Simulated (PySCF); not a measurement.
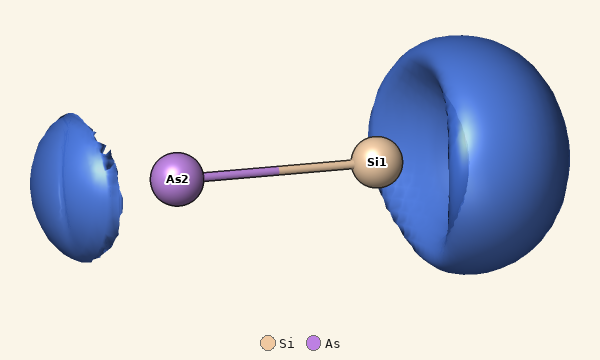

Figure 1: SiAs (doublet). Isosurface of the electron localisation function at 0.9 (blue), seen from one side. Only the valence region is drawn (cores and ρ < 0.01 e/Å³ removed).

These are results of PBE0/6-31G(d,p), non-relativistic, at a bond length of 2.186 Å (PySCF), not measurements.

```yaml
atoms:
  - { symbol: Si, position_ang: [0.0000, 0.0000, -1.5917] }
  - { symbol: As, position_ang: [0.0000, 0.0000, 0.5943] }
```

Identify the bonds, lone pairs and shells in this picture.

At this value the surface marks out one lobe on As, pointing away from the bonds (non-bonding electrons) and one lobe on Si, pointing away from the bonds (non-bonding electrons).

Values along some short contacts:
Si–As (2.19 Å): the ELF peaks at about 0.85 between the atoms; localised, covalent bonding.
